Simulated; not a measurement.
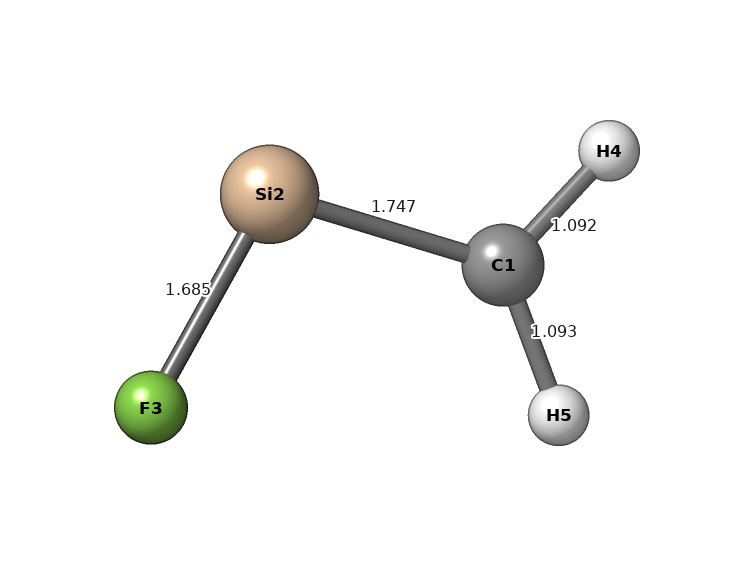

The numbers beside the sticks are distances in Å. Sticks don't show bond order. The species has charge −1 and is a spin singlet. Computed geometry: PBE0-D4/def2-TZVPD optimisation. No frequency run is at hand to confirm it as a minimum.

**Assign a bond order to each marked bond.**

C1–Si2 double; C1–H4 single; C1–H5 single; Si2–F3 single. This is one Lewis structure.

**Give the structure as SMILES.**

C=[Si-]F

Timing: the PBE0-D4/def2-TZVPD relaxation behind this (5 atoms in its input) needed 15 s (wall time) on 2 threads of Arm Neoverse V2. The host was shared, so the time is rough. The program was a development build.
